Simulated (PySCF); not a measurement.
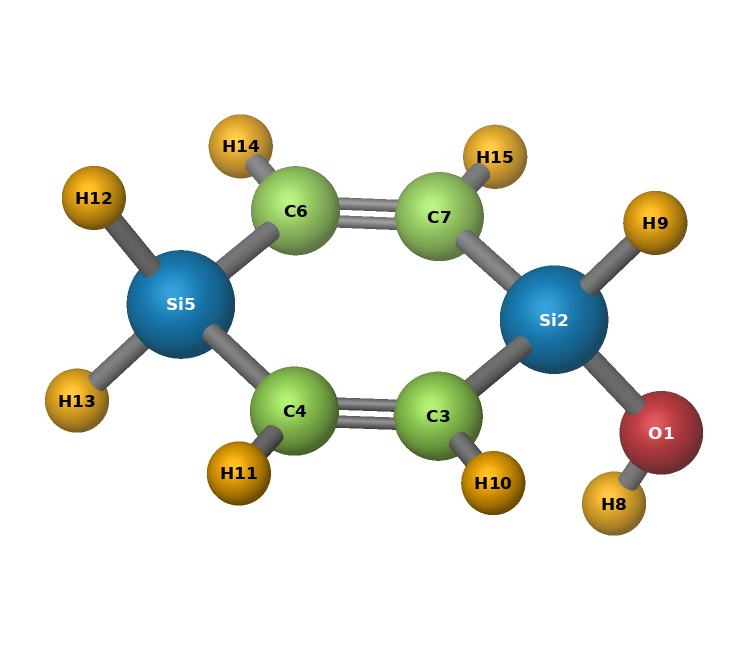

The geometry was computed by an optimisation with PBE0-D3(BJ)/def2-SVP. No frequency run is at hand to confirm it as a minimum. Properties computed with B3LYP/pcJ-1 indirect spin-spin coupling, non-relativistic, gas phase (PySCF 2.14.0). Isotopes: 13C, 1H, 17O, 29Si.

Give the spin–spin coupling constants of these pairs, with the number of bonds between them: O1/Si2, Si5/H13, Si5/H12, Si2/H8, Si5/H11, Si2/H11, Si5/H10.

```csv
pair,bonds apart,J (Hz)
"O1, Si2",1,−31.6
"Si5, H13",1,−210.6
"Si5, H12",1,−214.8
"Si2, H8",2,2.3
"Si5, H11",2,−11.2
"Si2, H11",3,−17.8
"Si5, H10",3,−18.0
```

Run time: the B3LYP/pcJ-1 indirect spin-spin coupling run behind this (15 atoms in its input) took 80 s of wall time on one thread of Arm Neoverse V2, with a peak memory of 1.1 GiB. The host was shared with other jobs, which can slow a run.
